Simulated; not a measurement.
**C$_{4}$H$_{13}$GaN$_{2}$ (SMILES CN(C)[NH][Ga]([CH3])[CH3]): density, localisation and related maps**

Input file:

```
crystal:
  periodic: [false, false, false]
  atoms:
    - {symbol: C, position_ang: [2.038331, -0.878933, 1.060896]}
    - {symbol: N, position_ang: [1.121554, -0.806472, -0.053428]}
    - {symbol: C, position_ang: [1.171069, -2.001882, -0.863088]}
    - {symbol: N, position_ang: [-0.183170, -0.551875, 0.384774]}
    - {symbol: Ga, position_ang: [-1.108355, 0.968781, -0.057946]}
    - {symbol: C, position_ang: [-2.925460, 1.081273, 0.686430]}
    - {symbol: C, position_ang: [-0.163617, 2.254356, -1.195855]}
    - {symbol: H, position_ang: [2.007289, 0.059217, 1.615916]}
    - {symbol: H, position_ang: [1.788658, -1.701521, 1.756840]}
    - {symbol: H, position_ang: [3.055227, -1.038416, 0.694233]}
    - {symbol: H, position_ang: [0.504191, -1.887091, -1.718183]}
    - {symbol: H, position_ang: [0.861074, -2.902439, -0.300595]}
    - {symbol: H, position_ang: [2.188761, -2.160754, -1.227712]}
    - {symbol: H, position_ang: [-0.554734, -1.293476, 0.977120]}
    - {symbol: H, position_ang: [-3.163773, 0.210521, 1.299633]}
    - {symbol: H, position_ang: [-3.665511, 1.149094, -0.114930]}
    - {symbol: H, position_ang: [-3.035505, 1.976467, 1.303506]}
    - {symbol: H, position_ang: [-0.009777, 3.199659, -0.669120]}
    - {symbol: H, position_ang: [-0.734499, 2.475926, -2.100698]}
    - {symbol: H, position_ang: [0.808239, 1.847554, -1.477783]}
basis:
  gaussian: {orbitals: def2-TZVPP}
hamiltonian: {xc: pbe0, dispersion: d4}
output: {orbitals: {seedname: orbitals}}
```

Launched as:

```sh
dft run in.yaml --threads 2 --pin off --events-out ev --progress --plain --max-ram 20480MiB --backend cuda --devices 0, --max-vram 18GiB
```

Geometry: PBE0-D4/def2-TZVP.

Level of theory: RKS PBE0-D4/def2-TZVPP.

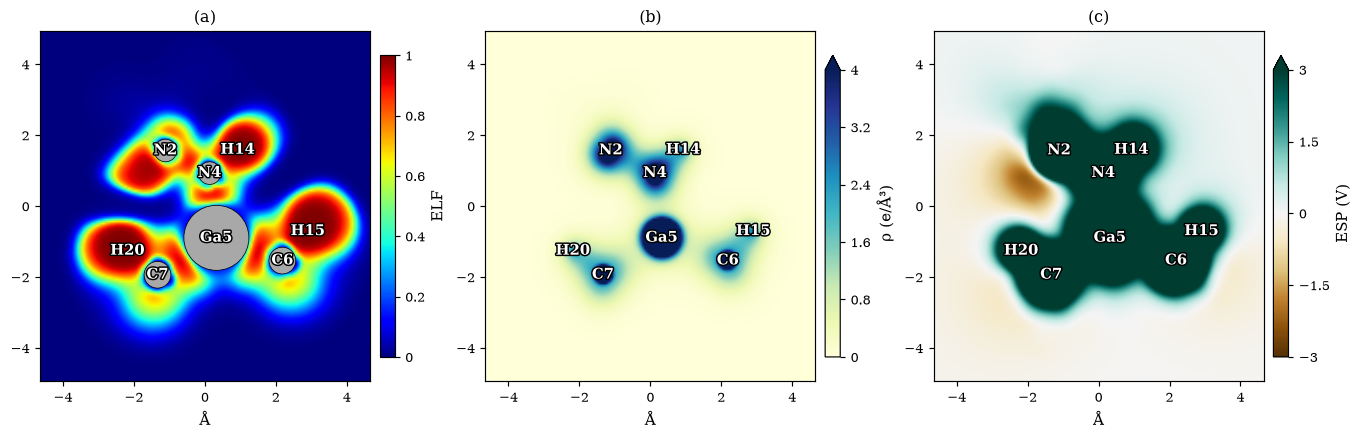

Figure 1. (a) electron localisation function; (b) total electron density; (c) electrostatic potential on the plane of atoms N2, N4 and Ga5. Grey discs cover the atomic cores in the ELF map.

### Read the bonding off the picture.

- Atoms in the plane: N, Ga, C and H.
- N–N (1.40 Å): ρ at the midpoint is about 2.2 e/Å³; the ELF peaks at about 0.90 between the atoms, as expected for a shared electron pair.
- Ga–N (1.83 Å): ρ at the midpoint is about 0.89 e/Å³; the ELF peaks at about 0.90 in the valence shell of N, 0.6 Å from its nucleus, and is about 0.30 at the midpoint.
- C–Ga (1.96 Å): the density is about 0.79 e/Å³ at the midpoint; the ELF peaks at about 0.90 in the valence shell of C, 0.7 Å from its nucleus, and is about 0.55 at the midpoint.
- N–H (1.02 Å): the density is about 2.8 e/Å³ at the midpoint; the ELF climbs to about 1 towards the hydrogen, as it does in any bond to H: an ordinary covalent bond to hydrogen.
- C–H (1.09 Å): ρ at the midpoint is about 1.9 e/Å³; the ELF climbs to about 1 towards the hydrogen (an ordinary covalent bond to hydrogen).
- The ELF also peaks beside N2, away from the bonds: lone-pair regions.
- In this plane, outside the dense part of the molecule, the potential is most negative (−2.2 V) near N2.

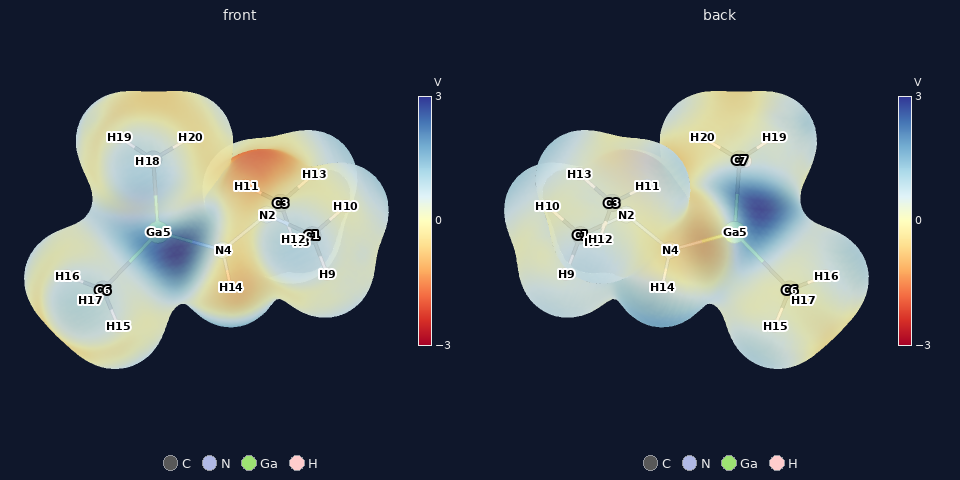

Figure 2. The electrostatic potential painted on the density surface at 0.004 e/bohr³, seen from the front and from behind; the colour scale runs from red (negative) to blue (positive).

### Where is the surface potential most negative and most positive?

The most negative region (about −1.6 V, or −37 kcal/mol for a unit charge) lies over N2, the most positive (about +2.8 V, or +65 kcal/mol for a unit charge) over Ga5. N2 is a likely acceptor of a hydrogen bond.

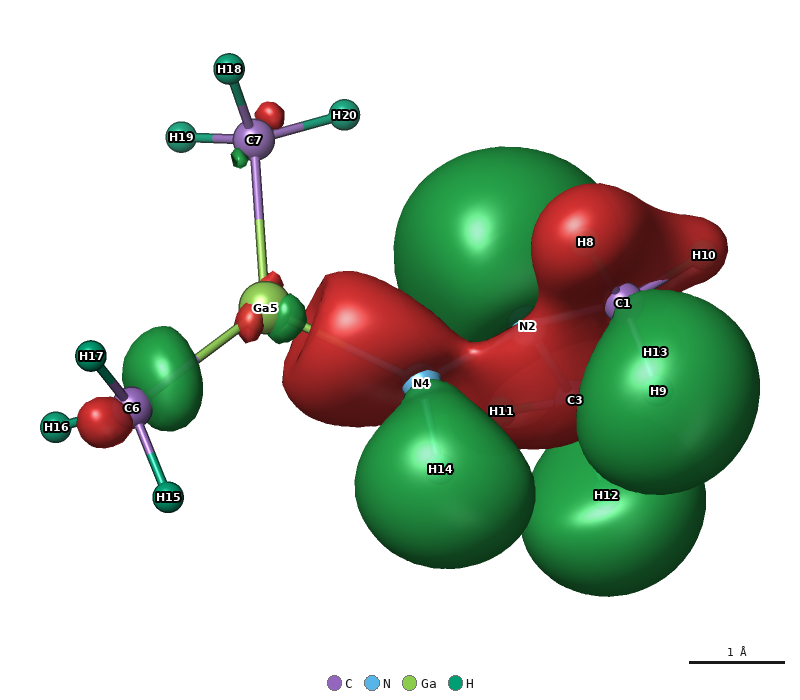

Figure 3. The HOMO at ±0.06 Å⁻³ᐟ² (green and red are the two phases), seen at a tilt.

### Describe this orbital and give its energy.

By Hirshfeld shares it lies mainly on N2 (about 55 %), N4 (about 10 %), C1 (about 5 %) and C3 (about 5 %). Its energy is −6.21 eV.

The PBE0-D4/def2-TZVPP single point behind this (20 atoms in its input) took 2.4 s of wall time on one NVIDIA H100 GPU, with 2 threads (processor not recorded). The GPU was shared, and the program was a development build.
